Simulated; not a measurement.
## Geometry relaxation, with input and output: Si (part 1 of 4)

The run: geometry relaxation of Si (slab, 3 atoms in the cell). Method and program: DFT PBE+D3(BJ), scalar-relativistic, plane waves, PAW, PAW set soft_1, spin-polarised.

The input holds or restrains some coordinates. Forces given for the steps count only the free coordinates. Figures and captions count atoms from 1; the log counts them from 0 in places.

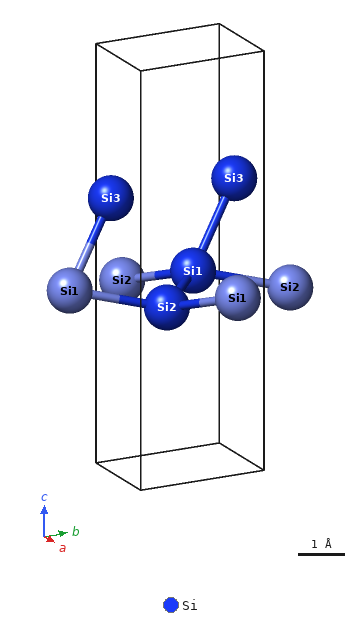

The input geometry (ball-and-stick view of the cell of the calculation, with the vacuum cut short, seen slightly off an axis; neighbours outside the cell are drawn fainter; atoms are numbered from 1 in the order of the input). An atom can appear more than once, as a periodic image.

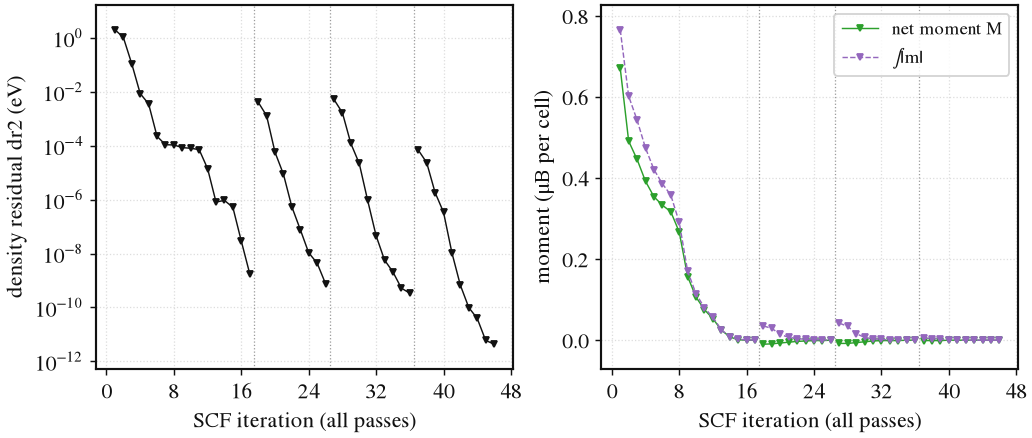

Convergence of the self-consistent field: density residual dr2 and magnetic moment against the SCF iteration. The dotted lines part the SCF passes of the relaxation: geometry steps, rejected trials and re-solves on a re-selected basis. The passes take 17, 9, 10 and 10 iterations. The net moment goes from 0.7 to 0.0 μB per cell, and ∫|m| falls to zero.

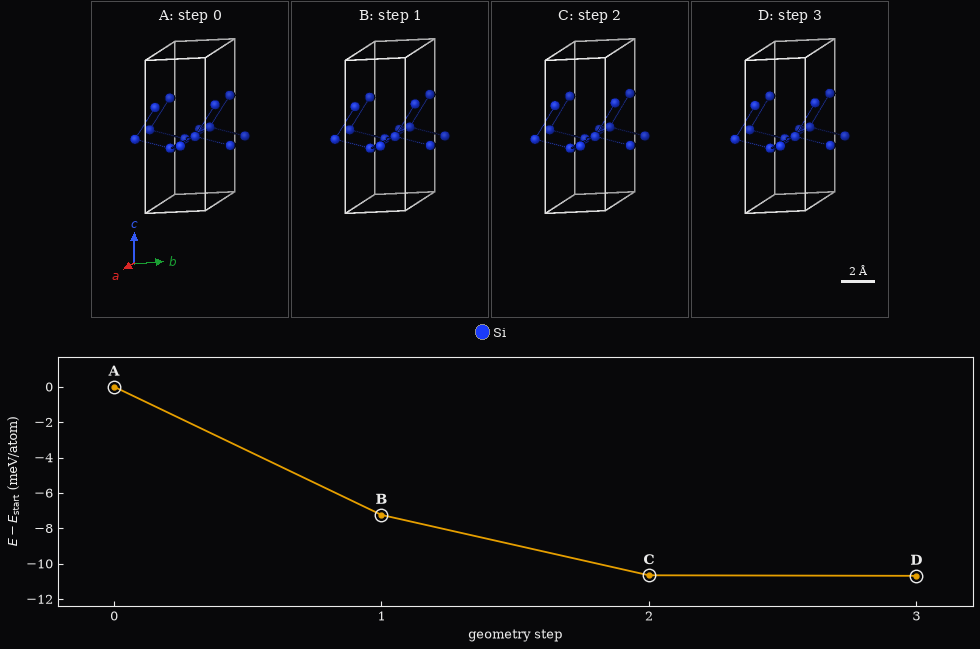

Frames of the restrained relaxation (ball-and-stick view of the 2 × 1 repeat of the cell, with the vacuum cut short, with bonded neighbours outside it, seen slightly off an axis) above the curves, on which the letters mark them (the first geometry is step 0 here and step 1 in the log).

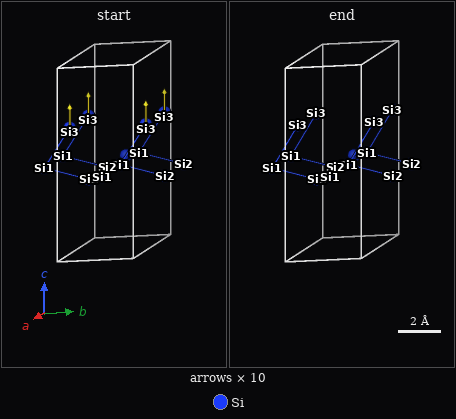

Before (left) and after (right) the restrained relaxation, at one scale (ball-and-stick view of the 2 × 1 repeat of the cell, with the vacuum cut short, with bonded neighbours outside it, seen slightly off an axis). The yellow arrows give the displacements, magnified 10 times. Si3 moves most: 0.12 Å. The cell stays as it was. Distances before and after: Si1–Si3 2.310 → 2.413 Å. Over 3 geometry steps the energy falls by 10.7 meV per atom. The largest force component goes from 0.56 to 0.0045 eV/Å. (Atoms are counted from 1 in the order of the input.)

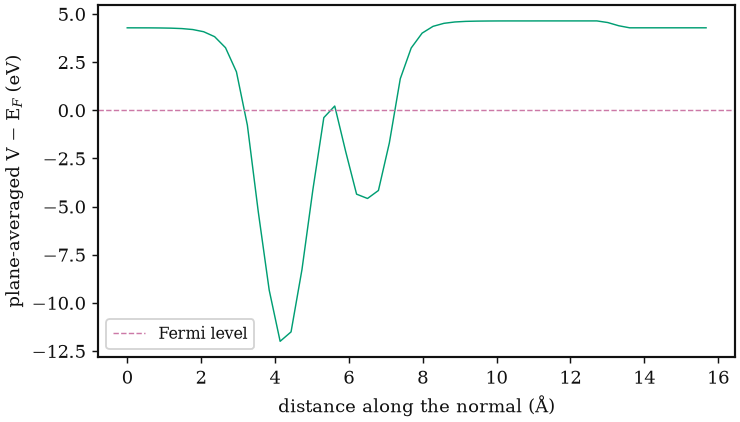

Plane average of the electrostatic potential energy of an electron across the cell, from the Fermi level. The vacuum level lies 4.64 eV above the Fermi level on the upper side and 4.28 eV on the lower.

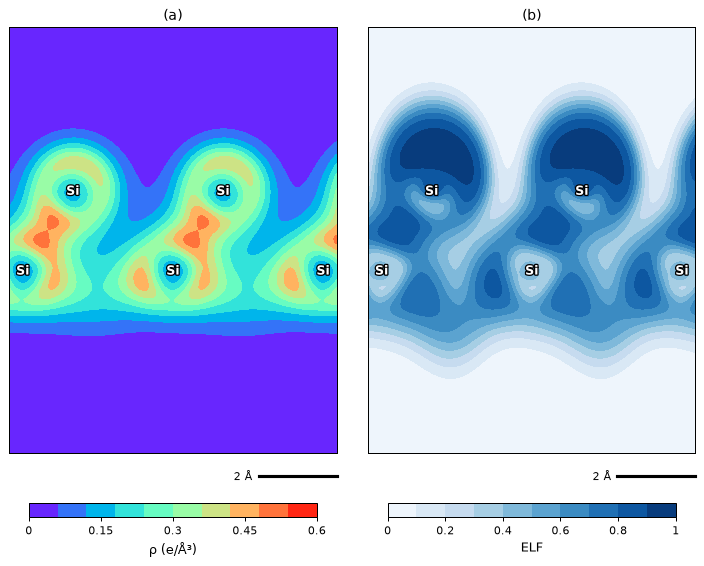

(a) valence electron density; (b) ELF on the (100) plane of the calculation cell, a cut from vacuum to vacuum. Si–Si (2.41 Å): ρ is about 0.48 e/Å³ halfway, a local maximum along the line; the ELF peaks at about 0.85 between the atoms, which marks localised, shared-pair bonding. The density dies away to nearly zero in the vacuum. In a PAW calculation such maps are meaningful between the atoms, not at the nuclei.

The input that produced these results follows, with the program's output.

## Input file
```yaml
crystal:
  lattice:
    - [3.847525473, 0.0, 0.0]
    - [-1.9237627365, 3.3320548013, 0.0]
    - [0.0, 0.0, 15.9707979128]
  atoms:
    - { symbol: Si, position: [0.3333333333, 0.6666666667, 0.2799357889] }
    - { symbol: Si, position: [0.6666666667, 0.3333333333, 0.2504571169] }
    - { symbol: Si, position: [0.3333333333, 1.0, 0.4002018352], spin: 2.0 }
basis:
  ecutwfc: 420
kpoints:
  mp_grid: { grid: [9, 9, 1] }
hamiltonian:
  xc: pbe
  pseudopotentials: { kind: paw, paw: { folder: soft_1 } }
  dispersion: d3bj
scf:
  occupations: { method: gaussian, width: 0.1 }
output:
  forces: true
  eigenvalues: true
  populations: true
  write_density: true
  write_potential: true
  elf: true
  volumetric_format: npy
magnetization:
  spin_polarized: true
relax:
  adjacent_minimum: "off"
  f_tol: 0.025
  max_steps: 16
  constraints: [{ sites: [0, 1] }, { sites: [2], fix: xy }]
efield:
  axis: 3
  dipole_correction: true
  ramp_width: 0.04
```

Launch command:
```bash
dft run input.yaml --threads 1 --pin off --max-ram 3072MiB --backend cpu --events-out ev --progress --plain --runs-dir out
```

## Log
```
Engine: dft, x86_64-unknown-linux-gnu
Pseudopotentials: kind: paw
Pseudopotential: Si, paw, valence charge 4, recommended cutoff 420 eV (normal), [file]
Functional definition: PBE
  parameter kappa = 0.804
  parameter beta = 0.06672455060314922
  exchange = pbe_x(kappa = kappa, mu = beta*pi^2/3)
  correlation = pbe_c(beta = beta)
Crystal: 3 atoms, lattice volume = 204.748 Å³
Basis set: ecut = 420 eV, 4001 PW (Γ), exchange–correlation on 54×54×216 points (8 copies of the dense FFT grid, shifted against one another)
Bands: 11, of which v1, the nominal top of the filled ones, is band 6 counted from 1 (5 counted from 0)
Symmetry: 1 space group operations
k-points: 41 of 81 (time reversal used)
Non-local potential: Si, projectors of the file, l = 0: 2, l = 1: 2, l = 2: 1
PAW form: soft (Blöchl's): semilocal exchange-correlation on the pseudo side does not see the compensation charge
PAW one-centre angular grid: Si, 110 points (default); XC on 64 Gauss nodes
Initial density: superposition of atomic densities (neutral atoms: chi_scale 0, normalization atom)
Starting moments: Σ|m| = 2 μB on 1 of 3 sites
Initial wavefunctions: pseudopotential atomic-orbital guess
Functional: x = pbe(κ = 0.804, μ = 0.2195149727645171), c = pbe(β = 0.06672455060314922)
```

Time and hardware: a run of the PBE+D3(BJ) relaxation behind this (3 atoms in its input) needed 2.5 min of wall time on one thread of Intel Xeon Platinum 8259CL (Skylake/Cascade Lake), with a peak memory of 0.58 GiB. The host was shared, so the time is rough. The program was a development build.
